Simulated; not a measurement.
## Electronic structure of CH7AsSi···CH4 in real space

```xyz
15

Si   -1.5449    0.6542   -0.1813
C     1.8288   -1.7196    0.2004
H    -1.7193   -0.8222   -0.1049
H    -2.8727    1.2556   -0.4872
C    -0.3071    1.0981   -1.5126
H     0.7735   -1.7774    0.4661
As   -0.8472    1.5713    1.8877
H     1.9369   -1.8039   -0.8808
H     2.3692   -2.5336    0.6827
H     2.2387   -0.7668    0.5356
H     0.6709    0.6654   -1.2921
H    -0.1931    2.1817   -1.5881
H    -0.6349    0.7202   -2.4840
H    -1.8987    0.7912    2.6639
H     0.2002    0.4858    2.0948
```

The product side of a reaction path; geometry: PBE0-D4/def2-TZVP.

All numbers below come from RKS PBE0-D4/def2-TZVPP.

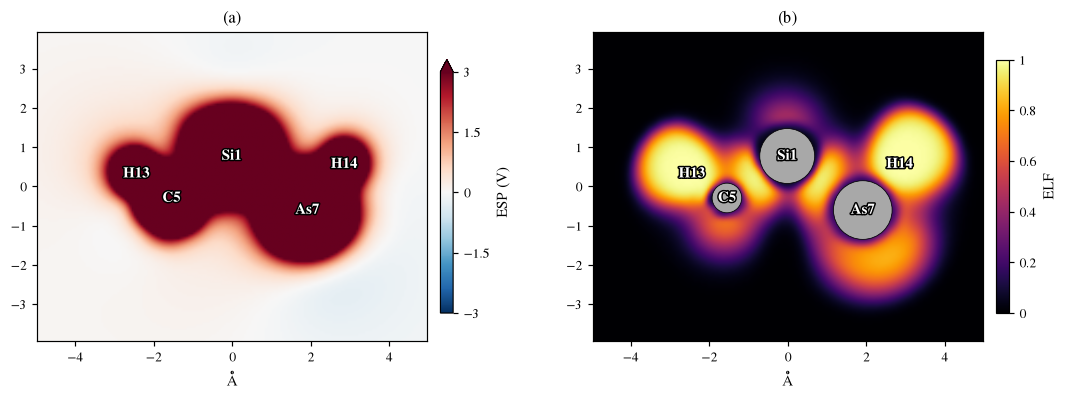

Figure 1. (a) electrostatic potential; (b) electron localisation function on the plane of atoms Si1, C5 and H13. Grey discs cover the atomic cores in the ELF map.

What do the fields say about this system?

Answer. The section cuts through Si, C, As and H sites. C–Si (1.87 Å): the ELF peaks at about 0.95 between the atoms, as expected for a covalent bond. Si–As (2.37 Å): the ELF peaks at about 0.95 between the atoms; a shared electron pair. C–H (1.09 Å): the ELF climbs to about 1 towards the hydrogen, as it does in any bond to H; an ordinary covalent bond to hydrogen. As–H (1.52 Å): the ELF climbs to about 1 towards the hydrogen. The ELF also peaks beside As7, away from the bonds: lone-pair regions. The potential has no marked negative region in this plane.

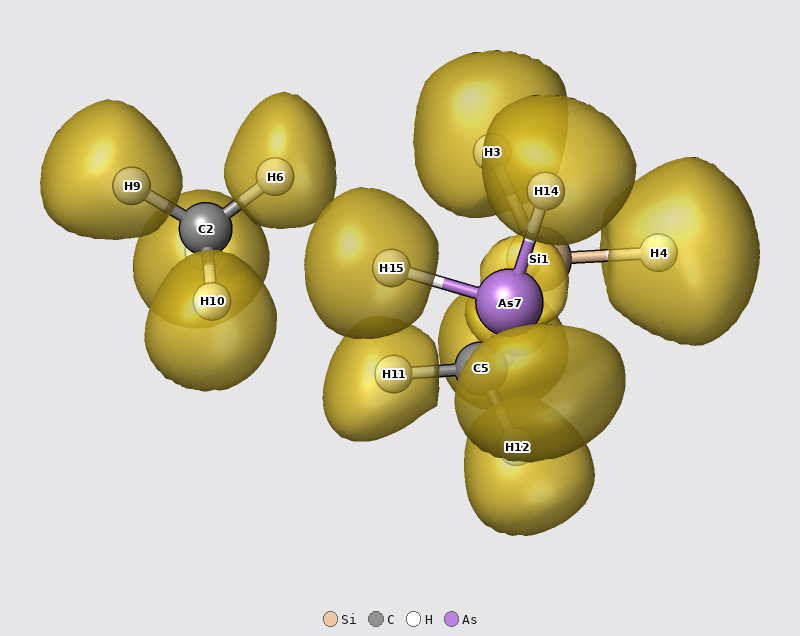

Figure 2. Isosurface of the electron localisation function at 0.85 (yellow), seen at an oblique angle. Core shells and regions of very low density are left out.

What do the ELF domains correspond to?

Answer. The surface consists of one region between bonded As–Si atoms (shared pairs), one region between bonded C–Si atoms (shared pairs), eleven regions around hydrogen nuclei and one lobe on As, pointing away from the bonds (lone pairs). Along the contacts the grid gives the following. Si1···H6 (3.42 Å): the ELF dips to about 0 between them (a non-bonded, intermolecular contact).

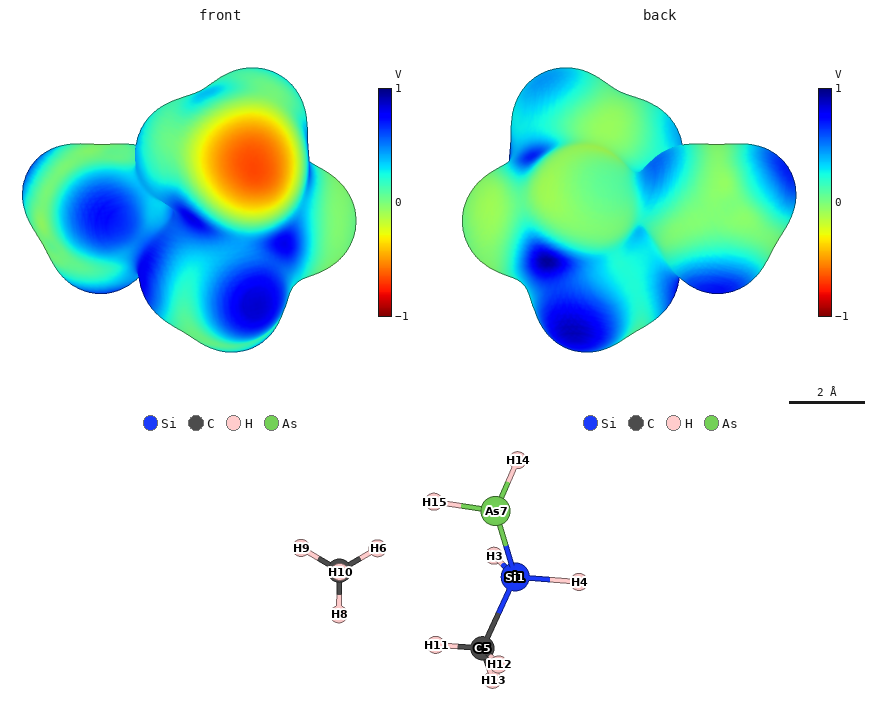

Figure 3. The electrostatic potential painted on the density surface at 0.002 e/bohr³, seen from the front and from behind; the colour scale runs from red (negative) to blue (positive). The bare structure is drawn below in the same view.

Describe the electrostatic potential map.

Answer. The most negative region (about −0.6 V) lies over As7, the most positive (about +0.9 V) over Si1, H12 and H13.

The PBE0-D4/def2-TZVPP run behind this (15 atoms in its input) took 2.9 s of wall time on 8 threads of Arm Neoverse V2. Launch command: `dft run in.yaml --threads 8 --pin off --events-out ev --progress --plain --max-ram 19148MiB`. The host was shared with other jobs. The program was a development build.
